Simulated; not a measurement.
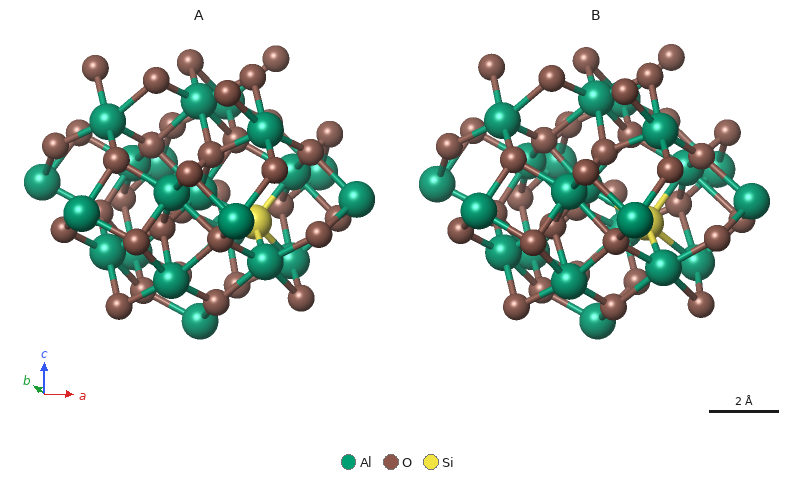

Two geometries of a defect cell of composition Al48O71Si, drawn at one scale. One is the start of a relaxation, the other its converged end. A ball-and-stick model of the atoms within 5.0 Å of the atom that moves most (axes of the cell of the calculation (origin shifted)), seen slightly off an axis.

Theory: DFT, PBEsol, PAW, plane waves. (plane-wave cutoff 420 eV; k-point mesh 1 × 1 × 1; mesh shifted by (0.25, 0.25, 0.25); no spin polarisation; atoms relaxed in a fixed cell; force threshold 0.03 eV/Å; at most 80 steps)

**Which of the two is the end point?**

Structure B is the relaxed one. Over 7 geometry steps the energy falls by 8.074 eV per cell of the calculation. The largest force component goes from 12 to 0.014 eV/Å. The atom that moves furthest is an Al atom (0.40 Å along [−3 0 1]). Largest moves by element: Al 0.40 Å, Si 0.23 Å, O 0.22 Å. The cell stays as it was. Some distances before and after: Al–O 1.895 → 2.245 Å, Al–Si 1.833 → 2.145 Å, Al–Si 1.968 → 2.278 Å, Al–O 2.005 → 2.248 Å. Bond angles that change, for instance: O–Al–Si 92.6° → 76.7°, O–Al–Si 101.5° → 89.1°, O–Al–O 166.8° → 155.3°. The run took 9 s on 1 × NVIDIA GB200 with 8 threads of Arm Neoverse-V2, peak memory 1.9 GiB.
